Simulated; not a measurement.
# Molecular dynamics of CH5NSi2 (part 3 of 5)

Continued. System: CH5NSi2, SMILES N=C=[SiH][SiH3]. Method: RKS PBE-D4/6-31G. It belongs to a series of runs on one base structure; here: dynamics from the start.

Geometry of the input (Å):
```
N  1.6895  1.0489  -1.7171
C  0.8275  1.0247  -0.8653
Si -0.0878  1.2458  0.7433
Si -0.6593  -1.0768  1.0172
H  1.8849  0.7066  -2.6523
H  -1.3427  1.8736  0.1041
H  -1.5600  -1.6766  -0.0498
H  0.6110  -1.9058  1.0692
H  -1.3630  -1.2405  2.3508
```

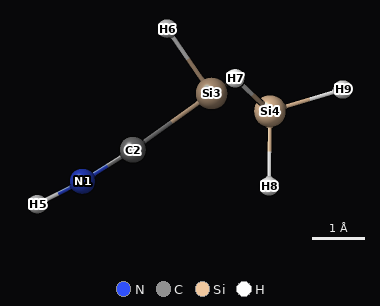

Figure 1. The geometry at step 46 of the log (ball-and-stick view, seen at a tilt; atoms are numbered from 1 in the order of the input).

**Trajectory as extended XYZ, continued**
```
9
Properties=species:S:1:pos:R:3:forces:R:3 step=22 time_fs=22.0 energy=-18347.21538 temperature=225.1
N     1.7079    1.0213   -1.8039   -1.5019  -0.2435   1.4517
C     0.8487    0.9404   -0.9329    1.6755   0.4267  -1.4694
Si   -0.1127    1.2839    0.7182   -0.3730  -0.0200  -0.7325
Si   -0.6510   -1.0569    1.0715   -0.1284  -1.1380  -0.4149
H     2.2658    0.9232   -2.6498   -0.3990  -0.0282   0.4694
H    -1.3974    1.7681   -0.1100    0.4779  -0.1919   0.3191
H    -1.5743   -1.8979    0.0896    0.4063   0.6820   0.4362
H     0.6608   -1.8788    1.0330   -0.2295   0.2916   0.0700
H    -1.2369   -1.3330    2.4580    0.0722   0.2214  -0.1296
9
Properties=species:S:1:pos:R:3:forces:R:3 step=24 time_fs=24.0 energy=-18347.26216 temperature=248.7
N     1.7091    1.0149   -1.8068   -1.0710  -0.1082   1.0197
C     0.8552    0.9389   -0.9547    0.7685   0.3446  -0.1882
Si   -0.1170    1.2897    0.7154   -0.2120  -0.0846  -0.9165
Si   -0.6525   -1.0550    1.0719   -0.1226  -0.7485  -0.0617
H     2.2521    0.9593   -2.6445    0.1014  -0.0849  -0.2004
H    -1.3580    1.7380   -0.1808    0.2924  -0.1236   0.3494
H    -1.5578   -1.8784    0.1203    0.1444   0.4273   0.1391
H     0.6461   -1.8539    1.0553    0.0744   0.1038  -0.0027
H    -1.2122   -1.3505    2.4665    0.0244   0.2741  -0.1388
9
Properties=species:S:1:pos:R:3:forces:R:3 step=26 time_fs=26.0 energy=-18347.23646 temperature=260.9
N     1.7029    1.0090   -1.8075    0.7794   0.0050  -1.0782
C     0.8669    0.9350   -0.9750   -1.0036   0.2144   1.8818
Si   -0.1228    1.2948    0.7104    0.1812  -0.2644  -0.8671
Si   -0.6561   -1.0557    1.0695   -0.1036  -0.0437   0.4230
H     2.2476    0.9855   -2.6488    0.0537  -0.0609  -0.0305
H    -1.3008    1.7056   -0.2266   -0.1428   0.0325   0.1607
H    -1.5429   -1.8593    0.1622   -0.2593   0.0261  -0.3236
H     0.6300   -1.8154    1.0749    0.4982  -0.1876  -0.0449
H    -1.2014   -1.3419    2.4710   -0.0031   0.2786  -0.1213
9
Properties=species:S:1:pos:R:3:forces:R:3 step=28 time_fs=28.0 energy=-18347.11681 temperature=180.0
N     1.6970    1.0058   -1.8109    2.3270   0.1280  -2.7693
C     0.8795    0.9304   -0.9893   -2.5686   0.0900   3.6697
Si   -0.1272    1.2996    0.7030    0.6371  -0.5015  -0.6234
Si   -0.6619   -1.0590    1.0654    0.1447   0.5950   0.7353
H     2.2471    1.0105   -2.6470    0.1122  -0.0535  -0.0505
H    -1.2455    1.6704   -0.2559   -0.6738   0.2298  -0.1769
H    -1.5357   -1.8482    0.1911   -0.6118  -0.3429  -0.7009
H     0.6317   -1.7754    1.0858    0.7055  -0.3696  -0.0708
H    -1.1849   -1.3174    2.4716   -0.0722   0.2249  -0.0133
9
Properties=species:S:1:pos:R:3:forces:R:3 step=30 time_fs=30.0 energy=-18347.08982 temperature=174.5
N     1.6985    1.0061   -1.8212    1.7648   0.1060  -2.1317
C     0.8832    0.9265   -0.9928   -2.1679   0.1003   3.3992
Si   -0.1275    1.3036    0.6954    0.8694  -0.6689  -0.4243
Si   -0.6693   -1.0637    1.0623    0.3990   0.8006   0.6931
H     2.2418    1.0329   -2.6512    0.3471  -0.0500  -0.4061
H    -1.2045    1.6334   -0.2889   -1.0272   0.3732  -0.4180
H    -1.5640   -1.8379    0.2015   -0.5986  -0.4145  -0.7120
H     0.6519   -1.7412    1.0887    0.5464  -0.3939  -0.1044
H    -1.1692   -1.2821    2.4736   -0.1331   0.1471   0.1042
9
Properties=species:S:1:pos:R:3:forces:R:3 step=31 time_fs=31.0 energy=-18347.13396 temperature=208.1
N     1.7008    1.0062   -1.8294    0.9448   0.0377  -1.2714
C     0.8818    0.9254   -0.9898   -1.2743   0.1623   2.4861
Si   -0.1269    1.3041    0.6916    0.8204  -0.6746  -0.4231
Si   -0.6725   -1.0659    1.0612    0.4563   0.6934   0.5801
H     2.2430    1.0421   -2.6611    0.3077  -0.0551  -0.3777
H    -1.1967    1.6183   -0.3079   -1.0283   0.3846  -0.4065
H    -1.5863   -1.8306    0.1919   -0.4326  -0.3155  -0.5505
H     0.6659   -1.7330    1.0892    0.3467  -0.3464  -0.1208
H    -1.1643   -1.2642    2.4786   -0.1407   0.1134   0.0838
9
Properties=species:S:1:pos:R:3:forces:R:3 step=33 time_fs=33.0 energy=-18347.19904 temperature=285.5
N     1.7073    1.0061   -1.8499   -0.5972  -0.0808   0.2770
C     0.8791    0.9279   -0.9787    0.7804   0.2919   0.1890
Si   -0.1249    1.3040    0.6820    0.4237  -0.5755  -0.6049
Si   -0.6783   -1.0719    1.0590    0.3761   0.3242   0.2290
H     2.2561    1.0645   -2.6960   -0.1612  -0.1038   0.2615
H    -1.2044    1.6011   -0.3546   -0.7011   0.3039  -0.1263
H    -1.6346   -1.8253    0.1501    0.0704   0.0269  -0.0235
H     0.6930   -1.7278    1.0784   -0.0657  -0.2298  -0.1268
H    -1.1553   -1.2292    2.4947   -0.1254   0.0429  -0.0750
9
Properties=species:S:1:pos:R:3:forces:R:3 step=35 time_fs=35.0 energy=-18347.12203 temperature=228.5
N     1.7109    1.0072   -1.8711   -1.7129  -0.1485   1.4853
C     0.8777    0.9294   -0.9663    2.3430   0.3946  -1.7857
Si   -0.1207    1.3029    0.6725   -0.0875  -0.4435  -0.8272
Si   -0.6841   -1.0788    1.0591    0.2911   0.0283  -0.2117
H     2.2653    1.0875   -2.7325   -0.5907  -0.1691   0.8715
H    -1.2298    1.6014   -0.3991   -0.2231   0.1715   0.2553
H    -1.6752   -1.8242    0.0976    0.5150   0.3182   0.4687
H     0.7157   -1.7302    1.0621   -0.4171  -0.1209  -0.0983
H    -1.1575   -1.2018    2.5029   -0.1177  -0.0306  -0.1579
9
Properties=species:S:1:pos:R:3:forces:R:3 step=37 time_fs=37.0 energy=-18347.05312 temperature=176.0
N     1.7075    1.0074   -1.8877   -2.2313  -0.1950   2.2531
C     0.8849    0.9296   -0.9580    2.8074   0.4347  -2.6550
Si   -0.1162    1.3016    0.6626   -0.3612  -0.3716  -0.8752
Si   -0.6893   -1.0845    1.0582    0.3483   0.0099  -0.4065
H     2.2556    1.1019   -2.7507   -0.5590  -0.1749   0.8403
H    -1.2499    1.6121   -0.4219    0.0688   0.0772   0.4458
H    -1.6925   -1.8059    0.0574    0.6668   0.3751   0.6894
H     0.7275   -1.7339    1.0543   -0.6198  -0.0646  -0.0775
H    -1.1634   -1.1777    2.5064   -0.1201  -0.0909  -0.2146
9
Properties=species:S:1:pos:R:3:forces:R:3 step=39 time_fs=39.0 energy=-18347.11959 temperature=218.1
N     1.6989    1.0054   -1.8986   -2.4378  -0.2839   2.8554
C     0.8994    0.9272   -0.9604    2.2687   0.4228  -2.3153
Si   -0.1117    1.3004    0.6500   -0.4031  -0.4061  -0.8023
Si   -0.6953   -1.0937    1.0559    0.6403   0.3477  -0.2426
H     2.2286    1.1121   -2.7397    0.1198  -0.0605  -0.1607
H    -1.2619    1.6222   -0.4216    0.1709   0.0308   0.4499
H    -1.6851   -1.7677    0.0595    0.4236   0.1531   0.4855
H     0.7223   -1.7430    1.0437   -0.6505  -0.0697  -0.0625
H    -1.1653   -1.1592    2.5052   -0.1318  -0.1342  -0.2075
9
Properties=species:S:1:pos:R:3:forces:R:3 step=41 time_fs=41.0 energy=-18347.20130 temperature=290.2
N     1.6853    1.0015   -1.9002   -1.1032  -0.1902   1.3179
C     0.9177    0.9225   -0.9710    0.6741   0.3191  -0.5896
Si   -0.1076    1.2996    0.6366   -0.4332  -0.4252  -0.7775
Si   -0.6988   -1.1008    1.0548    0.9925   0.9664  -0.0417
H     2.2130    1.1208   -2.7338    0.2965  -0.0262  -0.3605
H    -1.2770    1.6339   -0.4236    0.2897  -0.0330   0.4716
H    -1.6525   -1.7215    0.0805   -0.1627  -0.2502  -0.0707
H     0.6898   -1.7507    1.0279   -0.3332  -0.2029  -0.0396
H    -1.1684   -1.1532    2.4833   -0.2204  -0.1579   0.0902
9
Properties=species:S:1:pos:R:3:forces:R:3 step=43 time_fs=43.0 energy=-18347.14905 temperature=222.5
N     1.6712    0.9974   -1.8974    1.4721   0.1351  -2.0549
C     0.9379    0.9181   -0.9815   -1.4818   0.1406   1.8930
Si   -0.1032    1.2992    0.6217   -0.4130  -0.4454  -0.6477
Si   -0.6997   -1.1038    1.0549    1.2432   1.6303   0.2390
H     2.2158    1.1332   -2.7410   -0.2081  -0.1511   0.4879
H    -1.2960    1.6458   -0.4091    0.3658  -0.0858   0.4243
H    -1.6165   -1.6845    0.1015   -0.8550  -0.6615  -0.7496
H     0.6422   -1.7682    1.0133    0.1913  -0.4064  -0.0180
H    -1.1783   -1.1578    2.4588   -0.3145  -0.1560   0.4261
9
Properties=species:S:1:pos:R:3:forces:R:3 step=44 time_fs=44.0 energy=-18347.10976 temperature=202.2
N     1.6658    0.9945   -1.8980    2.2117   0.2143  -2.9953
C     0.9457    0.9162   -0.9847   -2.2730   0.0748   2.8102
Si   -0.1015    1.2987    0.6144   -0.3391  -0.4667  -0.5254
Si   -0.6991   -1.1038    1.0548    1.2848   1.7933   0.3750
H     2.2161    1.1372   -2.7361   -0.1958  -0.1544   0.4821
H    -1.3018    1.6544   -0.3924    0.3450  -0.0989   0.3499
H    -1.6042   -1.6731    0.1030   -1.0658  -0.7644  -0.9425
H     0.6220   -1.7882    1.0070    0.3554  -0.4498  -0.0077
H    -1.1827   -1.1623    2.4549   -0.3232  -0.1483   0.4537
9
Properties=species:S:1:pos:R:3:forces:R:3 step=46 time_fs=46.0 energy=-18347.16154 temperature=249.2
N     1.6615    0.9869   -1.9068    1.7395   0.0759  -2.2939
C     0.9540    0.9129   -0.9834   -2.3242   0.1059   2.7154
Si   -0.0990    1.2986    0.6013   -0.1319  -0.5389  -0.2262
Si   -0.6944   -1.1034    1.0565    0.9778   1.5800   0.2778
H     2.2175    1.1433   -2.7175    0.2765  -0.0324  -0.2052
H    -1.3059    1.6718   -0.3547    0.2259  -0.0995   0.1641
H    -1.5995   -1.6660    0.0764   -0.9020  -0.5886  -0.6988
H     0.5940   -1.8470    0.9915    0.3836  -0.3708   0.0339
H    -1.1973   -1.1715    2.4627   -0.2453  -0.1315   0.2328
9
Properties=species:S:1:pos:R:3:forces:R:3 step=48 time_fs=48.0 energy=-18347.25766 temperature=294.7
N     1.6633    0.9765   -1.9221   -0.0603  -0.2432   0.1021
C     0.9546    0.9095   -0.9734   -0.9555   0.2826   0.7395
Si   -0.0954    1.3000    0.5893    0.1139  -0.6494   0.1488
Si   -0.6856   -1.1018    1.0591    0.4365   0.9616  -0.2086
H     2.2407    1.1510   -2.6979    0.7109   0.1182  -0.7557
H    -1.3019    1.6930   -0.3102    0.0125  -0.0593  -0.0603
H    -1.6295   -1.6679    0.0364   -0.2822  -0.1657  -0.0110
H     0.5841   -1.9104    0.9710    0.1313  -0.1404   0.0849
H    -1.2193   -1.1845    2.4723   -0.1071  -0.1044  -0.0398
9
Properties=species:S:1:pos:R:3:forces:R:3 step=50 time_fs=50.0 energy=-18347.24780 temperature=289.2
N     1.6666    0.9658   -1.9390   -0.6613  -0.1984   0.9166
C     0.9522    0.9092   -0.9620    0.5091   0.4320  -1.3482
Si   -0.0908    1.3019    0.5787    0.3343  -0.7577   0.5237
Si   -0.6761   -1.0982    1.0617    0.1804   0.3535  -0.7701
H     2.2962    1.1665   -2.7043   -0.1016  -0.0840   0.3594
H    -1.2981    1.7077   -0.2672   -0.2285   0.0115  -0.2684
H    -1.6700   -1.6629   -0.0006    0.2732   0.1473   0.5467
H     0.5870   -1.9704    0.9671   -0.2337   0.1683   0.0998
H    -1.2318   -1.1993    2.4679   -0.0719  -0.0725  -0.0595
9
Properties=species:S:1:pos:R:3:forces:R:3 step=52 time_fs=52.0 energy=-18347.14387 temperature=148.4
N     1.6691    0.9566   -1.9510   -0.9736  -0.1241   1.4476
C     0.9497    0.9096   -0.9532    1.4862   0.5079  -2.7201
Si   -0.0850    1.3010    0.5704    0.3430  -0.7748   0.7237
Si   -0.6663   -1.0936    1.0637    0.1686  -0.0870  -1.2577
H     2.3497    1.1898   -2.6939   -0.6934  -0.2461   1.0498
H    -1.3038    1.7229   -0.2373   -0.2776   0.0249  -0.3173
H    -1.6994   -1.6540   -0.0209    0.5924   0.3013   0.8156
H     0.5919   -2.0227    0.9695   -0.5223   0.4488   0.1025
H    -1.2415   -1.2119    2.4472   -0.1232  -0.0509   0.1558
9
Properties=species:S:1:pos:R:3:forces:R:3 step=54 time_fs=54.0 energy=-18347.15831 temperature=132.4
N     1.6712    0.9534   -1.9571   -1.5254  -0.2795   2.1535
C     0.9530    0.9116   -0.9525    1.6445   0.5038  -3.0141
Si   -0.0793    1.2984    0.5666    0.0975  -0.6620   0.6236
Si   -0.6573   -1.0897    1.0637    0.2114  -0.1580  -1.4160
H     2.3719    1.1953   -2.6579   -0.3034  -0.0926   0.5962
H    -1.3277    1.7321   -0.2281   -0.0059  -0.0681  -0.1672
H    -1.6973   -1.6347   -0.0107    0.5666   0.2774   0.7141
H     0.5806   -2.0491    0.9680   -0.5158   0.5109   0.1093
H    -1.2585   -1.2226    2.4198   -0.1695  -0.0319   0.4007
9
Properties=species:S:1:pos:R:3:forces:R:3 step=56 time_fs=56.0 energy=-18347.23543 temperature=181.6
N     1.6692    0.9522   -1.9584   -1.9812  -0.5799   2.4583
C     0.9633    0.9167   -0.9607    0.8458   0.4295  -2.0908
Si   -0.0754    1.2963    0.5659   -0.0390  -0.5547   0.4359
Si   -0.6486   -1.0862    1.0612    0.1690   0.0652  -0.9255
H     2.3721    1.1888   -2.6088    0.8310   0.2909  -0.5410
H    -1.3566    1.7362   -0.2160    0.2654  -0.1589  -0.0509
H    -1.6760   -1.6060    0.0277    0.2320   0.1038   0.2845
H     0.5531   -2.0575    0.9611   -0.2763   0.3805   0.1169
H    -1.2864   -1.2354    2.4078   -0.0466   0.0237   0.3126
9
Properties=species:S:1:pos:R:3:forces:R:3 step=57 time_fs=57.0 energy=-18347.25638 temperature=218.1
N     1.6656    0.9505   -1.9560   -1.5016  -0.5843   1.7560
C     0.9704    0.9202   -0.9662    0.0658   0.3680  -1.1094
Si   -0.0737    1.2945    0.5666   -0.0946  -0.4860   0.3309
Si   -0.6446   -1.0849    1.0603    0.0712   0.2734  -0.4840
H     2.3779    1.1840   -2.5884    1.0545   0.3574  -0.7564
H    -1.3708    1.7425   -0.2099    0.4075  -0.2138   0.0073
H    -1.6602   -1.5938    0.0498   -0.0339  -0.0129  -0.0011
H     0.5312   -2.0580    0.9529   -0.0474   0.2328   0.1240
H    -1.3007   -1.2437    2.4118    0.0783   0.0653   0.1327
9
Properties=species:S:1:pos:R:3:forces:R:3 step=59 time_fs=59.0 energy=-18347.19811 temperature=200.8
N     1.6568    0.9460   -1.9471    1.4965  -0.1329  -1.7774
C     0.9838    0.9270   -0.9799   -1.9946   0.2511   1.6978
Si   -0.0695    1.2899    0.5691   -0.0742  -0.3768   0.1925
Si   -0.6384   -1.0829    1.0597   -0.0418   0.7845   0.6294
H     2.4102    1.1857   -2.5729   -0.0042   0.0120   0.1029
H    -1.3813    1.7502   -0.2006    0.5327  -0.2782   0.0550
H    -1.6240   -1.5707    0.0947   -0.7429  -0.3161  -0.7086
H     0.4835   -2.0619    0.9416    0.4625  -0.1160   0.1239
H    -1.3317   -1.2668    2.4306    0.3660   0.1725  -0.3155
9
Properties=species:S:1:pos:R:3:forces:R:3 step=61 time_fs=61.0 energy=-18347.05856 temperature=125.4
N     1.6530    0.9427   -1.9394    3.9201   0.1372  -4.6349
C     0.9912    0.9362   -0.9924   -3.6799   0.1715   4.0935
Si   -0.0621    1.2840    0.5715    0.0337  -0.3070   0.1524
Si   -0.6336   -1.0794    1.0613   -0.2820   0.9596   1.0406
H     2.4392    1.1792   -2.5628   -0.7767  -0.2192   0.6540
H    -1.3706    1.7382   -0.1959    0.4743  -0.2550   0.0359
H    -1.6159   -1.5561    0.1084   -0.9591  -0.3935  -0.9186
H     0.4516   -2.0713    0.9397    0.7461  -0.3329   0.1168
H    -1.3544   -1.2784    2.4406    0.5234   0.2392  -0.5397
9
Properties=species:S:1:pos:R:3:forces:R:3 step=63 time_fs=63.0 energy=-18347.15907 temperature=221.0
N     1.6582    0.9397   -1.9449    2.3885  -0.1822  -3.0359
C     0.9888    0.9470   -0.9943   -3.1030   0.1261   3.3684
Si   -0.0525    1.2776    0.5742    0.2637  -0.3130   0.2206
Si   -0.6274   -1.0742    1.0649   -0.5595   0.5400   0.5662
H     2.4411    1.1572   -2.5295    0.2418   0.0883  -0.1872
H    -1.3331    1.7175   -0.1943    0.1892  -0.1316  -0.0629
H    -1.6376   -1.5510    0.0940   -0.5441  -0.1840  -0.5320
H     0.4477   -2.0932    0.9285    0.5780  -0.1808   0.1497
H    -1.3647   -1.2736    2.4322    0.5454   0.2372  -0.4869
9
Properties=species:S:1:pos:R:3:forces:R:3 step=65 time_fs=65.0 energy=-18347.25873 temperature=322.7
N     1.6707    0.9355   -1.9581   -0.5560  -0.4375   0.2708
C     0.9761    0.9586   -0.9891   -0.9065   0.0270   0.6336
Si   -0.0437    1.2715    0.5763    0.5380  -0.3722   0.3925
Si   -0.6220   -1.0676    1.0694   -0.4296  -0.2190  -0.3594
H     2.4514    1.1486   -2.5108    1.1785   0.3662  -0.7985
H    -1.2818    1.6870   -0.2034   -0.2743   0.0665  -0.2200
H    -1.6713   -1.5581    0.0750   -0.0015   0.0840  -0.0389
H     0.4657   -2.1304    0.9111    0.0848   0.2953   0.2133
H    -1.3480   -1.2669    2.4066    0.3666   0.1897  -0.0935
9
Properties=species:S:1:pos:R:3:forces:R:3 step=67 time_fs=67.0 energy=-18347.20113 temperature=256.0
N     1.6831    0.9318   -1.9703   -1.0121  -0.0574   1.4655
C     0.9580    0.9693   -0.9830    1.2775  -0.1069  -1.8126
Si   -0.0348    1.2644    0.5794    0.4290  -0.2846   0.4348
Si   -0.6166   -1.0618    1.0751   -0.0562  -0.9107  -1.5206
H     2.5075    1.1561   -2.5249   -0.2757   0.0316   0.3354
H    -1.2517    1.6631   -0.2299   -0.4222   0.1433  -0.1696
H    -1.7064   -1.5614    0.0546    0.4539   0.2962   0.3731
H     0.4879   -2.1777    0.8934   -0.3940   0.7918   0.2758
H    -1.3137   -1.2632    2.3714   -0.0002   0.0968   0.6182
9
Properties=species:S:1:pos:R:3:forces:R:3 step=69 time_fs=69.0 energy=-18347.04378 temperature=163.6
N     1.6900    0.9284   -1.9769   -0.8192   0.2954   1.7425
C     0.9459    0.9804   -0.9790    2.4991  -0.2547  -3.0567
Si   -0.0274    1.2563    0.5814    0.0651  -0.0856   0.3319
Si   -0.6098   -1.0582    1.0800    0.0875  -1.2025  -1.9776
H     2.5552    1.1708   -2.5369   -1.4723  -0.2553   1.1772
H    -1.2483    1.6382   -0.2634   -0.2578   0.1127   0.0418
H    -1.7224   -1.5481    0.0510    0.6074   0.3525   0.5215
H     0.4926   -2.2048    0.8818   -0.5512   0.9826   0.3025
H    -1.2868   -1.2584    2.3664   -0.1587   0.0549   0.9168
```

The PBE-D4/6-31G dynamics run behind this (9 atoms in its input) needed 4.9 min on one thread of Arm Neoverse V2, with a peak memory of 0.1 GiB. Launch command: `dft run input.yaml --threads 1 --pin off --max-ram 2048MiB --backend cpu --events-out ev --progress --plain --runs-dir out`. The host was shared, and the program was a development build.
